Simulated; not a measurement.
# Barriers and T(E) in Si/MgBr2/Ca, part 5 of 5

Wanted: barrier heights, local density of states and T(E) for Si/MgBr2/Ca. The semiconductor is Si diamond(111), undoped, with its far face capped by hydrogen, and the metal is Ca fcc(111), with MgBr2 1T layers between them (two layers in the relaxed core). After relaxation the nearest pair at the metal is Ca–Br at 3.40 Å, along the normal. The common net has a side of 3.83 Å, which strains the semiconductor by -1.0 %, the layer between by +0.0 % and the metal by -1.9 %, against typed lattice constants near PBE's. The first steps treat the bulk crystals alone.

PBE+D3(BJ) DFT, plane waves, PAW files (the session's first sound run).

So far. Step 4 (Relaxation): The largest force component on a free atom ends at 0.028 eV/Å. At one or more of this run's solves the program warned of density in the dipole ramp over its bound, where dipole, forces and levels can be off. Step 5 (The contact's transmission, atomic planes in the …): The semiconductor's channels close between -0.30 and +0.30 eV. In the worse lead the potential repeats within 15 meV, which the program lets pass.

## (6) T(E) from the semiconductor into the metal, atomic planes in the barrier 9, gap between the electrodes 22.45 Å

Level of this step: PBE DFT, plane waves, PAW files; ballistic transmission by layer matching between semi-infinite leads.

System of this step: Si/MgBr2/Ca. The cell holds 31 atoms: 12 Si, 6 Br, 3 Mg, 9 Ca and 1 H. Cell: a = 3.830 Å, b = 3.830 Å, c = 79.237 Å, α = 90.0°, β = 90.0°, γ = 120.0°. Regions: left electrode, 12 atoms (12 Si); barrier, 9 atoms (6 Br and 3 Mg); right electrode, 9 atoms (9 Ca). Vacuum lies along c.

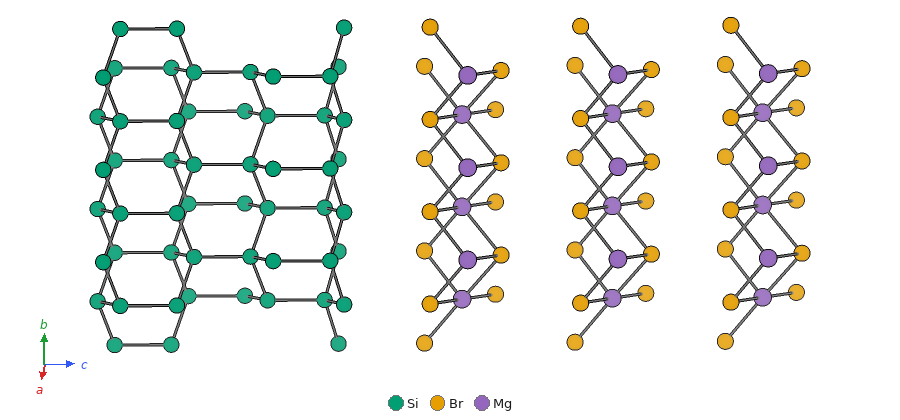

The cell of this step (silicon teal, bromine orange, magnesium purple, calcium red, hydrogen green). Drawn is a stretch of 29 Å of the 65 Å that the atoms span along c, seen along the normal of the bc plane, with neighbouring cells across it.

A thicker layer between them.

Input file input.yaml:

```yaml
crystal:
  lattice:
    - [3.83, 0.0, 0.0]
    - [-1.915, 3.3168772965, 0.0]
    - [0.0, 0.0, 79.2374505097]
  atoms:
    - { symbol: Si, position: [0.0, 0.0, 0.1072725074] }
    - { symbol: Si, position: [0.33333333, 0.66666667, 0.1171604836] }
    - { symbol: Si, position: [0.33333333, 0.66666667, 0.1467792295] }
    - { symbol: Si, position: [0.66666667, 0.33333333, 0.1566672056] }
    - { symbol: Si, position: [0.66666667, 0.33333333, 0.1862859515] }
    - { symbol: Si, position: [0.0, 0.0, 0.1961739277] }
    - { symbol: Si, position: [0.0, 0.0, 0.2257926736] }
    - { symbol: Si, position: [0.33333333, 0.66666667, 0.2356806497] }
    - { symbol: Si, position: [0.33333333, 0.66666667, 0.2652993956] }
    - { symbol: Si, position: [0.66666667, 0.33333333, 0.2751873718] }
    - { symbol: Si, position: [0.66666667, 0.33333333, 0.305032533] }
    - { symbol: Si, position: [0.0, 0.0, 0.3132654944] }
    - { symbol: Br, position: [0.0, 0.0, 0.3582693189] }
    - { symbol: Mg, position: [0.66666667, 0.33333333, 0.3769187508] }
    - { symbol: Br, position: [0.33333333, 0.66666667, 0.3963445192] }
    - { symbol: Br, position: [0.0, 0.0, 0.4369859867] }
    - { symbol: Mg, position: [0.66666667, 0.33333333, 0.4555259783] }
    - { symbol: Br, position: [0.33333333, 0.66666667, 0.4749517468] }
    - { symbol: Br, position: [0.0, 0.0, 0.5155932143] }
    - { symbol: Mg, position: [0.66666667, 0.33333333, 0.5341332059] }
    - { symbol: Br, position: [0.33333333, 0.66666667, 0.5537406117] }
    - { symbol: Ca, position: [0.33333333, 0.66666667, 0.5966144152] }
    - { symbol: Ca, position: [0.66666667, 0.33333333, 0.6351127698] }
    - { symbol: Ca, position: [0.0, 0.0, 0.6744817377] }
    - { symbol: Ca, position: [0.33333333, 0.66666667, 0.7140111039] }
    - { symbol: Ca, position: [0.66666667, 0.33333333, 0.7535404701] }
    - { symbol: Ca, position: [0.0, 0.0, 0.7930698364] }
    - { symbol: Ca, position: [0.33333333, 0.66666667, 0.8325992026] }
    - { symbol: Ca, position: [0.66666667, 0.33333333, 0.8721285688] }
    - { symbol: Ca, position: [0.0, 0.0, 0.911657935] }
    - { symbol: H, position: [0.0, 0.0, 0.088342065] }
kpoints:
  mp_grid: { grid: [8, 8, 1] }
scf:
  occupations: { method: fermi_dirac, width: 0.1 }
  max_iter: 150
hamiltonian:
  xc: pbe
efield:
  axis: 3
  dipole_correction: true
output:
  transmission:
    kmesh: [12, 12]
    e_range: [-2.5, 2.5]
    de: 0.05
    leads: [[4, 6], [26, 27]]
  dos: { projected: true, e_range: [-6, 5], de: 0.05 }
  write_potential: true
  write_density: true
  volumetric_format: npy
```

On the command line:

```bash
$ dft run input.yaml --threads 4 --pin off --max-ram 16384MiB --backend cpu --events-out ev --progress --plain --runs-dir out
```

Numbers of over 12 decimals in the logs are rounded to 6 here.

What it wrote:

```text
[...]
Crystal: 31 atoms, lattice volume = 1006.604 Å³
Basis set: ecut = 420 eV, 19645 PW (Γ)
Bands: 137, of which v1, the nominal top of the filled ones, is band 106 counted from 1 (105 counted from 0)
Symmetry: 6 space group operations
[...]
k-points: 10 of 64 (time reversal used)
[...]
SCF iter   1: F=—  HF=-46479.611907 eV  |F-HF|=—  |Δ(HF+E_count)|=         —  Δρ=5.08e-3  dr2=8.31e1  ethr=1.77e-3  p=0.088 e·Å  D=1.59e-2 V/Å  ΔV_dip=-1.26 eV  dr2_dipole=1.46e1  V_vac-E_F(+/−)=2.23/3.76 eV  ⟨swp⟩=19.6  Hψ=10636  notcnv=0  defer=5
[...]
SCF iter  16: F=-46479.265906 eV  HF=-46479.265906 eV  |F-HF|=4.05e-8  |Δ(HF+E_count)|=   3.69e-9  Δρ=6.08e-7  dr2=3.91e-8  ethr=4.74e-11  p=0.106 e·Å  D=1.91e-2 V/Å  ΔV_dip=-1.51 eV  dr2_dipole=6.72e-9  V_vac-E_F(+/−)=2.63/4.38 eV  ⟨swp⟩=14.2  Hψ=4450  notcnv=0
[...]
SCF 1 converged in 16 iterations: F = -46479.265906 eV  dr2 = 3.91e-8
[...]
transmission: 158 of 1558 steps passed
transmission: 314 of 1558 steps passed
[...]
transmission: 1558 of 1558 steps passed
[...]
SCF converged after 16 iterations
Free energy (F): -46479.265906 eV
[...]
Internal energy: -46478.797395 eV  (E = F + TS)
E sigma→0 (E₀):  -46479.031650 eV
Entropy (-TS):   -0.468511 eV (-15.113 meV/atom)
Fermi energy:    4.461600 eV
Dipole field:    D = 0.019011 V/Å  (p = 0.105755 e·Å, saw-weighted, corrected)
Work function:   Φ+ = 2.6278 eV (in doubt: plateau slope 1.3e0 eV/Å)   Φ− = 4.3816 eV (in doubt: plateau slope 3.2e-2 eV/Å)
[...]
--- Band table (eV; the first three rows and the last of 10) ---
  k-point 0: bands = [... 102 lower, 3.9470, 4.1424, 4.1424, 4.3285, 4.4631, 4.7382, 4.8043, 5.0636, ... 27 higher]
  k-point 1: bands = [... 102 lower, 3.4837, 3.7066, 3.9298, 4.4248, 4.6827, 4.8218, 4.9406, 5.1694, ... 27 higher]
  k-point 2: bands = [... 102 lower, 3.4484, 3.6201, 4.0598, 4.5274, 4.5657, 4.8714, 5.1648, 5.3715, ... 27 higher]
  k-point 9: bands = [... 102 lower, 4.2485, 4.3269, 4.3616, 4.4369, 4.5180, 4.6571, 4.7837, 4.8680, ... 27 higher]
--- Transmission ---
  basis      : 109 plane waves across, 82 finite elements along
  points     : 19, standing for a mesh of 12 x 12
[...]
channels       : 0.000000e0 a spin
[...]
slowest decay  : 0.0807 /Å at (0.0000, 0.0000)
[...]
channels       : 1.111111e0 a spin
[...]
junction   : crystal 0 to crystal 1, 16.33 to 61.27 Å
    transmission   : 0.000000e0 a spin
[...]
```

Wall time 3.2 min (4 threads of Arm Neoverse V2, shared host); peak memory 3.4 GiB.

Numbers from this step:

```
free energy                      : -46479.2659 eV
Fermi energy                     : 4.462 eV
potential step in the lower lead : 12.4 meV
potential step in the upper lead : 6.5 meV
```

One spin. The transmission, zone mean by energy, zero at the Fermi level:

```
energy (eV)  transmission, zone mean
     -2.400                   7.9e-7
     -2.200                   6.6e-7
     -2.000                   6.0e-7
     -1.800                   5.9e-7
     -1.600                   6.0e-7
     -1.400                   6.4e-7
     -1.200                   6.7e-7
     -1.000                   3.7e-7
     -0.800                   5.2e-8
     -0.600                        0
     -0.400                        0
     -0.200                        0
      0.000                        0
      0.200                        0
      0.400                   2.0e-6
      0.600                   8.9e-7
      0.800                   7.0e-7
      1.000                   2.6e-6
      1.200                   1.9e-4
      1.400                   6.6e-4
      1.600                   6.2e-4
      1.800                   0.0213
      2.000                   0.0357
      2.050                   0.0403
      2.200                   0.0120
      2.250                   0.0394
      2.400                  0.00634
```

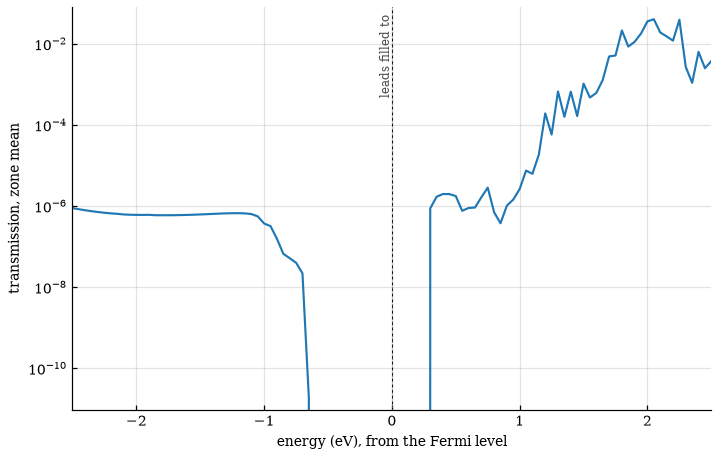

Transmission, zone mean, plotted against energy.

One spin. Table of open channels, zone mean by energy, zero at the Fermi level:

```
energy (eV)  lower lead  upper lead
    -2.5000        1.59       0.382
    -2.2500        1.63       0.424
    -2.0000        1.51       0.590
    -1.7500        1.30       0.590
    -1.5000        1.05       0.674
    -1.2500       0.729       0.757
    -1.0000       0.562       0.854
    -0.7500       0.312       0.896
    -0.5000       0.146       0.833
    -0.2500           0       0.667
     0.0000           0        1.11
     0.2500           0       0.778
     0.5000       0.208        1.07
     0.7500       0.333       0.882
     1.0000       0.667        1.34
     1.2500       0.917        1.11
     1.5000        1.32        1.15
     1.7500        1.82       0.944
     2.0000        2.11       0.778
     2.2500        2.32       0.611
     2.5000        2.03       0.757
```

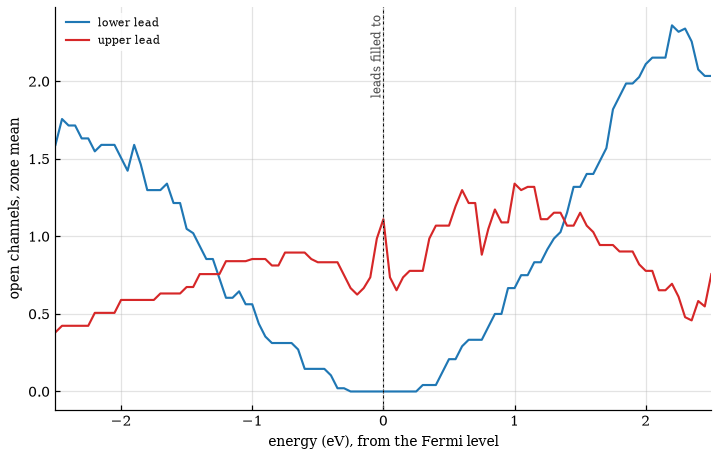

Open channels, zone mean, plotted against energy.

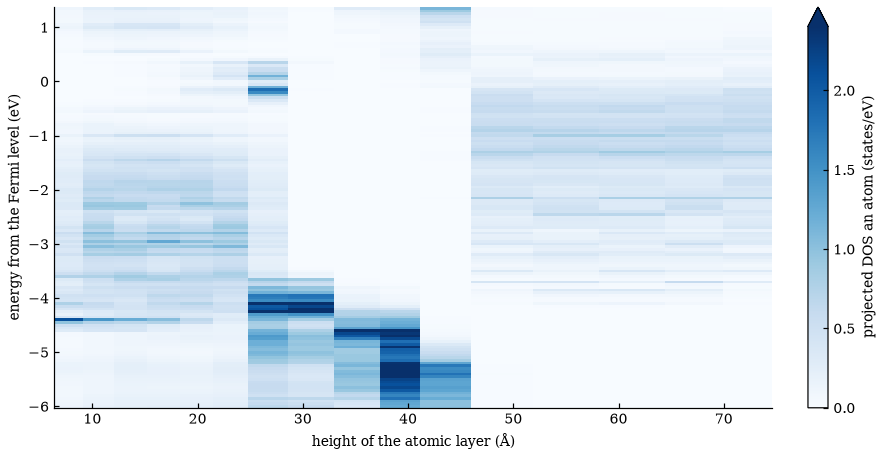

Projected DOS an atom over height of the atomic layer and energy from the Fermi level. Layers: H Si Si Si Si Si Si Si Si Si Si Si Si Br Mg Br Br Mg Br Br Mg Br Ca Ca Ca Ca Ca Ca Ca Ca Ca; projections on atoms miss part of the total, and the computed bands can run out at the top of the range; a column is the mean of 2 neighbouring layers, the last of those left over.

The semiconductor's channels close between -0.30 and +0.30 eV. In the worse lead the potential repeats within 12 meV, which the program lets pass. At one or more of this run's solves the program warned of density in the dipole ramp over its bound, where dipole, forces and levels can be off.

## (7) What came out

| Item | Value |
| --- | --- |
| valence edge of the semiconductor lead against the Fermi level, 6 planes | -0.30 eV |
| conduction edge of the semiconductor lead against the Fermi level, 6 planes | +0.30 eV |
| valence edge of the semiconductor lead against the Fermi level, 9 planes | -0.30 eV |
| conduction edge of the semiconductor lead against the Fermi level, 9 planes | +0.30 eV |

**Reading.** The metal's Fermi level lies in the gap of the semiconductor, 0.30 eV under the first conduction channel and 0.30 eV over the last valence one, as read in the lead, away from the contact; bands can bend on the way there. The edges are read from the typed mesh and energy grid, to 0.05 eV at best. Adding 3 atomic planes to the layer under the metal moves the conduction edge by +0.00 eV, about one grid step or less. The semiconductor is undoped and only a few nanometres thick, with its far face capped by hydrogen. A semilocal functional narrows gaps, and the two barriers add up to the gap, so their sum is too small. No spin-orbit coupling, phonons, disorder or image charges enter; the interfaces are ordered, one cell wide and lattice-matched by strain. Semilocal gaps are too small, which can bring a band edge of the barrier nearer to the Fermi level than it is.

[Logs are printed without paths, hosts, clocks, repeated set-up lines and the standing remarks that a program may print on its own settings, such as how far it seeks lower states.]

[Hosts, paths, dates, database ids (printed as entryN), source tags and the programs' standing remarks are cut or masked in the printed files.]
